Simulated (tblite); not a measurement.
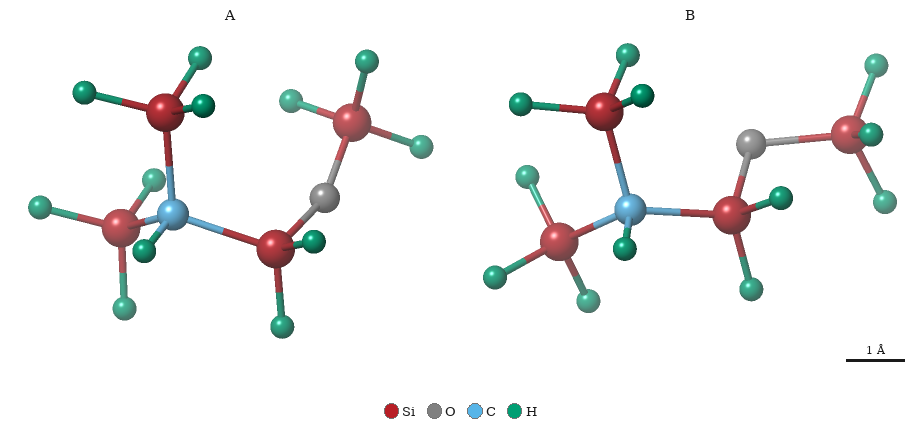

Two geometries of CH12OSi4, drawn at one scale. One is the start of a relaxation, the other its converged end. The picture is a ball-and-stick view, seen from a free direction.

Level of theory: GFN2-xTB geometry optimisation, gas phase in tblite. 

Question: Which of the two is the end point?

Answer: Structure A is the relaxed one. The largest move after the best rigid fit is that of an H atom, 2.31 Å. Largest moves by element: H 2.31 Å, O 1.30 Å, Si 0.83 Å, C 0.11 Å. Near-neighbour distances that change, for instance: Si–Si 2.746 → 3.177 Å, O–Si 1.733 → 1.620 Å, C–Si 1.858 → 1.901 Å, C–H 1.127 → 1.094 Å. Bond angles that change, for instance: Si–O–Si 104.8° → 158.1°, O–Si–H 109.6° → 103.8°, O–Si–H 109.3° → 104.2°. Among other motions, groups turn about O–Si by about 125°, O–Si by about 95°, C–Si by about 30°. After 230 geometry steps the energy has fallen by 101.5 kJ/mol.

Cost: the GFN2-xTB geometry optimisation behind this (18 atoms in its input) needed 3.4 s of wall time on one thread of Intel Xeon Platinum 8259CL, with a peak memory of 0.18 GiB. The host was shared with other jobs.
